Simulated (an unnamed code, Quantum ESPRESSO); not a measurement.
# SiC (Moissanite): Raman and infrared activity

Wanted: vibrational spectra of SiC (Moissanite) from linear and non-linear response.

Program: Quantum ESPRESSO 8.0 development, patched. Level of theory: DFT LDA, scalar-relativistic, plane waves, PseudoDojo norm-conserving pseudopotentials. Results are calculated unless marked as measured.

### Step 1. Set-up

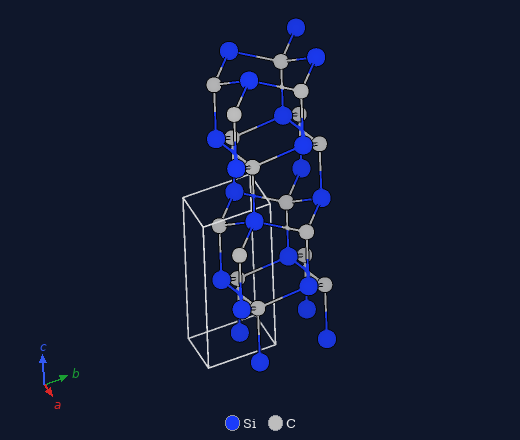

Start, viewed slightly off an axis; silicon blue, carbon light grey. 2×2×2 cells are drawn. Some periodic images of atoms are drawn too.

### Step 2. A first look

Before anything dear is run, a loose run with smearing shows whether this is a metal and how far the cell is from rest.

The input, probe.in:

```
&CONTROL
  calculation = 'scf'
  prefix      = 'x'
  outdir      = './tmp'
  pseudo_dir  = './pseudo'
  tprnfor     = .true.
  tstress     = .true.
  verbosity   = 'high'
/
&SYSTEM
  ibrav       = 4
  celldm(1)   = 5.81279756
  celldm(3)   = 1.64109233
  nat         = 4
  ntyp        = 2
  ecutwfc     = 82.0
  occupations = 'smearing'
  smearing    = 'gaussian'
  degauss     = 0.01
/
&ELECTRONS
  conv_thr         = 1.0d-07
  mixing_beta      = 0.7
  electron_maxstep = 100
/
ATOMIC_SPECIES
 Si     28.0850  Si.upf
 C      12.0110  C.upf
ATOMIC_POSITIONS crystal
 Si     0.333333330   0.666666670   0.000000000
 Si     0.666666670   0.333333330   0.500000000
 C      0.333333330   0.666666670   0.385000000
 C      0.666666670   0.333333330   0.885000000
K_POINTS automatic
 6 6 4 0 0 0
```

Command:

```console
OMP_NUM_THREADS=1 mpirun -n 8 pw.x -nk 8 -in probe.in > probe.out
```

The program printed:

```text
[banners, grids, parts of the stress and lines that vanish by symmetry left out]
Program PWSCF v.8.0dev
     bravais-lattice index     =            4
     lattice parameter (alat)  =       5.8128  a.u.
[...]
kinetic-energy cutoff     =      82.0000  Ry
     charge density cutoff     =     328.0000  Ry
     scf convergence threshold =      1.0E-07
[...]
Exchange-correlation= SLA-PW-NOGX-NOGC
                           (   1   4   0   0   0   0   0)
[...]
12 Sym. Ops. (no inversion) found ( 6 have fractional translation)
[...]
(     0          1          0      )
                  (     0          0          1      )
[...]
(  0.0000000  1.0000000  0.0000000 )
                  (  0.0000000  0.0000000  1.0000000 )
[...]
(     0         -1          0      )       (  0.0000000 )
[...]
(     0          0          1      )
[...]
( -0.8660254 -0.5000000  0.0000000 )
                  (  0.0000000  0.0000000  1.0000000 )
[...]
number of k points=    21  Gaussian smearing, width (Ry)=  0.0100
[...]
End of self-consistent calculation
[...]
the Fermi energy is    11.0566 ev
!    total energy              =     -41.26262167 Ry
[...]
convergence has been achieved in   9 iterations
[...]
atom    1 type  1   force =     0.00000000    0.00000000    0.02811037
     atom    2 type  1   force =    -0.00000000   -0.00000000    0.02811037
     atom    3 type  2   force =     0.00000000    0.00000000   -0.02811037
     atom    4 type  2   force =     0.00000000   -0.00000000   -0.02811037
[...]
Total force =     0.056221     Total SCF correction =     0.000011
[...]
total   stress  (Ry/bohr**3)                   (kbar)     P=      -44.99
[...]
XML data file, charge density, pseudopotentials, collected wavefunctions

   JOB DONE.
```

Elapsed: 4.4 s, on 8 MPI ranks of Intel Xeon at 2.70GHz, shared host; 33 s of CPU time.

Numbers from this step:

| Item | Value |
| --- | --- |
| volume per atom | 10.34 Å³ |
| pressure | -4.499 GPa |
| gap on the k-mesh | 2.223 eV |

A gap of 2.2 eV opens on this mesh, so the crystal is taken as an insulator; the start stands at -4.5 GPa.

### Step 3. Relaxation

The harmonic expansion starts where the forces on the atoms vanish, and stress shifts the frequencies, so cell and atoms are relaxed with tight thresholds.

The input, relax.in:

```
&CONTROL
  calculation   = 'vc-relax'
  prefix        = 'x'
  outdir        = './tmp'
  pseudo_dir    = './pseudo'
  tprnfor       = .true.
  tstress       = .true.
  forc_conv_thr = 2.0d-05
  etot_conv_thr = 1.0d-07
  nstep         = 40
/
&SYSTEM
  ibrav       = 4
  celldm(1)   = 5.81279756
  celldm(3)   = 1.64109233
  nat         = 4
  ntyp        = 2
  ecutwfc     = 82.0
  occupations = 'fixed'
  nbnd        = 10
/
&ELECTRONS
  conv_thr         = 1.0d-11
  mixing_beta      = 0.7
  electron_maxstep = 100
/
&IONS
/
&CELL
  press_conv_thr = 0.2
/
ATOMIC_SPECIES
 Si     28.0850  Si.upf
 C      12.0110  C.upf
ATOMIC_POSITIONS crystal
 Si     0.333333330   0.666666670   0.000000000
 Si     0.666666670   0.333333330   0.500000000
 C      0.333333330   0.666666670   0.385000000
 C      0.666666670   0.333333330   0.885000000
K_POINTS automatic
 12 12 6 0 0 0
```

Command:

```console
OMP_NUM_THREADS=1 mpirun -n 8 pw.x -nk 8 -in relax.in > relax.out
```

The program printed:

```text
[banners, grids, parts of the stress and lines that vanish by symmetry left out]
[banner, memory and clock lines left out]
Program PWSCF v.8.0dev

[...]
kinetic-energy cutoff     =      82.0000  Ry
     charge density cutoff     =     328.0000  Ry
     scf convergence threshold =      1.0E-11
[...]
energy convergence thresh.=      1.0E-07
     force convergence thresh. =      2.0E-05
     press convergence thresh. =      2.0E-01
     Exchange-correlation= SLA-PW-NOGX-NOGC
                           (   1   4   0   0   0   0   0)
[...]
12 Sym. Ops. (no inversion) found ( 6 have fractional translation)
[...]
number of k points=    76
[...]
End of self-consistent calculation
[...]
highest occupied, lowest unoccupied level (ev):     9.5507   11.7762
!    total energy              =     -41.26335790 Ry
[...]
convergence has been achieved in  14 iterations
[...]
atom    1 type  1   force =     0.00000000    0.00000000    0.02841033
     atom    2 type  1   force =     0.00000000    0.00000000    0.02841033
     atom    3 type  2   force =     0.00000000    0.00000000   -0.02841033
     atom    4 type  2   force =     0.00000000    0.00000000   -0.02841033
     Total force =     0.056821     Total SCF correction =     0.000000
[...]
total   stress  (Ry/bohr**3)                   (kbar)     P=      -45.10
[...]
number of bfgs steps    =   0
[...]
CELL_PARAMETERS (alat=  5.81279756)
[...]
ATOMIC_POSITIONS (crystal)
Si               0.3333333300        0.6666666700        0.0029782284
Si               0.6666666700        0.3333333300        0.5029782284
C                0.3333333300        0.6666666700        0.3820217716
C                0.6666666700        0.3333333300        0.8820217716
[...]
New effective cutoffs (rho, wfc):  335.24   84.02
[...]
c_bands:  1 eigenvalues not converged
[...]
End of self-consistent calculation
[...]
highest occupied, lowest unoccupied level (ev):     9.7050   11.9227
!    total energy              =     -41.26655195 Ry
[...]
convergence has been achieved in   8 iterations
[...]
atom    1 type  1   force =     0.00000000    0.00000000    0.00856092
     atom    2 type  1   force =     0.00000000    0.00000000    0.00856092
     atom    3 type  2   force =     0.00000000   -0.00000000   -0.00856092
     atom    4 type  2   force =    -0.00000000    0.00000000   -0.00856092
     Total force =     0.017122     Total SCF correction =     0.000001
[...]
total   stress  (Ry/bohr**3)                   (kbar)     P=        3.15
[...]
number of bfgs steps    =   1
[...]
CELL_PARAMETERS (alat=  5.81279756)
[...]
ATOMIC_POSITIONS (crystal)
[...]
New effective cutoffs (rho, wfc):  333.68   83.63
[...]
End of self-consistent calculation
[...]
highest occupied, lowest unoccupied level (ev):     9.6808   11.8598
!    total energy              =     -41.26686729 Ry
[...]
convergence has been achieved in   6 iterations
[...]
atom    1 type  1   force =    -0.00000000    0.00000000    0.00146133
     atom    2 type  1   force =     0.00000000    0.00000000    0.00146133
     atom    3 type  2   force =     0.00000000    0.00000000   -0.00146133
     atom    4 type  2   force =     0.00000000   -0.00000000   -0.00146133
     Total force =     0.002923     Total SCF correction =     0.000002
[...]
total   stress  (Ry/bohr**3)                   (kbar)     P=        2.89
[...]
number of bfgs steps    =   2
[...]
CELL_PARAMETERS (alat=  5.81279756)
[...]
ATOMIC_POSITIONS (crystal)
[...]
New effective cutoffs (rho, wfc):  332.79   83.21
[...]
End of self-consistent calculation
[...]
highest occupied, lowest unoccupied level (ev):     9.6817   11.8195
!    total energy              =     -41.26691627 Ry
[...]
convergence has been achieved in   6 iterations
[...]
atom    1 type  1   force =    -0.00000000   -0.00000000   -0.00003859
     atom    2 type  1   force =     0.00000000   -0.00000000   -0.00003859
     atom    3 type  2   force =    -0.00000000    0.00000000    0.00003859
     atom    4 type  2   force =    -0.00000000   -0.00000000    0.00003859
     Total force =     0.000077     Total SCF correction =     0.000000
[...]
total   stress  (Ry/bohr**3)                   (kbar)     P=        0.34
[...]
number of bfgs steps    =   3
[...]
CELL_PARAMETERS (alat=  5.81279756)
[...]
ATOMIC_POSITIONS (crystal)
[...]
New effective cutoffs (rho, wfc):  332.73   83.20
[...]
End of self-consistent calculation
[...]
highest occupied, lowest unoccupied level (ev):     9.6791   11.8185
!    total energy              =     -41.26691637 Ry
[...]
convergence has been achieved in   7 iterations
[...]
atom    1 type  1   force =    -0.00000000   -0.00000000   -0.00000820
     atom    2 type  1   force =    -0.00000000    0.00000000   -0.00000820
     atom    3 type  2   force =    -0.00000000    0.00000000    0.00000820
     atom    4 type  2   force =    -0.00000000    0.00000000    0.00000820
     Total force =     0.000016     Total SCF correction =     0.000000
[...]
total   stress  (Ry/bohr**3)                   (kbar)     P=       -0.04
[...]
bfgs converged in   5 scf cycles and   4 bfgs steps
[...]
End of BFGS Geometry Optimization
     Final enthalpy           =     -41.2669163650 Ry
     File ./tmp/x.bfgs deleted, as requested
[...]
CELL_PARAMETERS (alat=  5.81279756)
[...]
ATOMIC_POSITIONS (crystal)
[...]
C                0.3333333300        0.6666666700        0.3804001312
C                0.6666666700        0.3333333300        0.8804001312
[...]
Final scf calculation at the relaxed structure.
[...]
kinetic-energy cutoff     =      82.0000  Ry
     charge density cutoff     =     328.0000  Ry
     scf convergence threshold =      1.9E-13
[...]
press convergence thresh. =      2.0E-01
     Exchange-correlation= SLA-PW-NOGX-NOGC
                           (   1   4   0   0   0   0   0)
[...]
12 Sym. Ops. (no inversion) found ( 6 have fractional translation)
[...]
number of k points=    76
[...]
c_bands: 1 eigenvalues not converged on the other pools
[...]
End of self-consistent calculation
[...]
highest occupied, lowest unoccupied level (ev):     9.6792   11.8185
!    total energy              =     -41.26688896 Ry
[...]
convergence has been achieved in  14 iterations
[...]
atom    1 type  1   force =    -0.00000000    0.00000000   -0.00000787
     atom    2 type  1   force =     0.00000000   -0.00000000   -0.00000787
     atom    3 type  2   force =     0.00000000    0.00000000    0.00000787
     atom    4 type  2   force =    -0.00000000   -0.00000000    0.00000787
     Total force =     0.000016     Total SCF correction =     0.000000
[...]
total   stress  (Ry/bohr**3)                   (kbar)     P=       -0.23
[...]
XML data file, charge density, pseudopotentials, collected wavefunctions
```

Wall time 71 s (8 MPI ranks); 9.4 min of CPU time.

The steps of the relaxation:

```
step  energy less that of the first step (eV)  largest force (eV/Å)  pressure (GPa)  volume (Å³)
   1                                   0.0000                0.7305           -4.51        41.36
   2                                  -0.0435                0.2201            0.32        40.42
   3                                  -0.0477                0.0376            0.29        40.42
   4                                  -0.0484                0.0010            0.03        40.47
   5                                  -0.0484                0.0002            0.00        40.48
   6                                  -0.0480                0.0002           -0.02        40.48
```

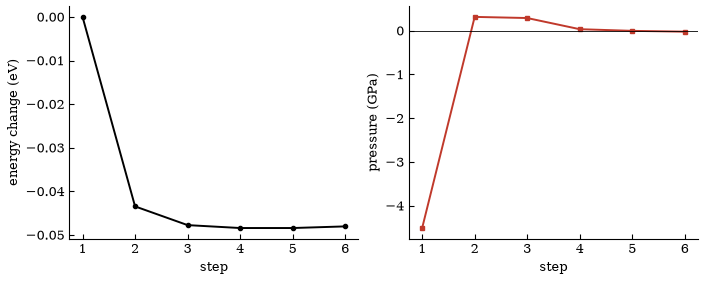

Energy and pressure along the relaxation.

```
conventional cell, symmetrised  before  after  change
                         a (Å)   3.076  3.054  -0.7 %
                         b (Å)   3.076  3.054  -0.7 %
                         c (Å)   5.048  5.012  -0.7 %
              volume (Å³/atom)   10.34  10.12  -2.1 %
```

The atoms that moved most (Å, as changes of fractional coordinates times the final cell):

```
atom     dx     dy      dz  length
 Si1  0.000  0.000   0.023   0.023
  C3  0.000  0.000  -0.023   0.023
  C4  0.000  0.000  -0.023   0.023
 Si2  0.000  0.000   0.023   0.023
```

Final coordinates:

```
Si C
1.0
     3.05379    0.00000    0.00000
    -1.52690    2.64466    0.00000
     0.00000    0.00000    5.01191
Si C
2 2
Cartesian
  0.0000 1.7631 0.0231
  1.5269 0.8816 2.5290
  0.0000 1.7631 1.9065
  1.5269 0.8816 4.4125
```

The last row of the table of steps is pw.x's closing run on a basis chosen anew for the final cell, so its energy can jump.

Read from the output:

| Item | Value |
| --- | --- |
| volume per atom | 10.12 Å³ |
| pressure | -0.02300 GPa |
| gap on the k-mesh | 2.139 eV |

The volume changes by -2.1 % from the cell with which this run began.

### Step 4. Self-consistent run for the response

Perturbation theory inherits every error of the wavefunctions, so the threshold is set near the limit of the arithmetic. With a gap, occupations are fixed, which also allows the response to an electric field.

The input, scf.in:

```
&CONTROL
  calculation = 'scf'
  prefix      = 'x'
  outdir      = './tmp'
  pseudo_dir  = './pseudo'
  tprnfor     = .true.
  tstress     = .true.
/
&SYSTEM
  ibrav       = 4
  celldm(1)   = 5.77082982
  celldm(3)   = 1.64120955
  nat         = 4
  ntyp        = 2
  ecutwfc     = 82.0
  occupations = 'fixed'
  nbnd        = 10
/
&ELECTRONS
  conv_thr         = 1.0d-12
  mixing_beta      = 0.7
  electron_maxstep = 100
/
ATOMIC_SPECIES
 Si     28.0850  Si.upf
 C      12.0110  C.upf
ATOMIC_POSITIONS crystal
 Si     0.333333333   0.666666667   0.004599869
 Si     0.666666667   0.333333333   0.504599869
 C      0.333333333   0.666666667   0.380400131
 C      0.666666667   0.333333333   0.880400131
K_POINTS automatic
 12 12 6 0 0 0
```

Command:

```console
OMP_NUM_THREADS=1 mpirun -n 8 pw.x -nk 8 -in scf.in > scf.out
```

The program printed:

```text
[banners, grids, parts of the stress and lines that vanish by symmetry left out]
[banner, memory and clock lines left out]
Program PWSCF v.8.0dev

[...]
kinetic-energy cutoff     =      82.0000  Ry
     charge density cutoff     =     328.0000  Ry
     scf convergence threshold =      1.0E-12
[...]
Exchange-correlation= SLA-PW-NOGX-NOGC
                           (   1   4   0   0   0   0   0)
[...]
12 Sym. Ops. (no inversion) found ( 6 have fractional translation)
[...]
number of k points=    76
[...]
c_bands: 1 eigenvalues not converged on the other pools
[...]
End of self-consistent calculation
[...]
highest occupied, lowest unoccupied level (ev):     9.6792   11.8185
!    total energy              =     -41.26688896 Ry
[...]
convergence has been achieved in  18 iterations
[...]
atom    1 type  1   force =    -0.00000000    0.00000000   -0.00000787
     atom    2 type  1   force =     0.00000000    0.00000000   -0.00000787
     atom    3 type  2   force =     0.00000000    0.00000000    0.00000787
     atom    4 type  2   force =     0.00000000    0.00000000    0.00000787
     Total force =     0.000016     Total SCF correction =     0.000000
[...]
total   stress  (Ry/bohr**3)                   (kbar)     P=       -0.23
[...]
XML data file, charge density, pseudopotentials, collected wavefunctions
```

The job ended after 23 s (8 MPI ranks).

The cell stands at -0.023 GPa, close enough for phonons.

(Continued in part 2 of 4.)

[Host names and launcher messages were left out of these logs when they were recorded.]

[Logs are printed without paths, hosts, clocks, repeated set-up lines and the standing remarks that a program may print on its own settings, such as how far it seeks lower states.]

[Hosts, paths, dates, database ids (printed as entryN), source tags and the programs' standing remarks are cut or masked in the printed files.]
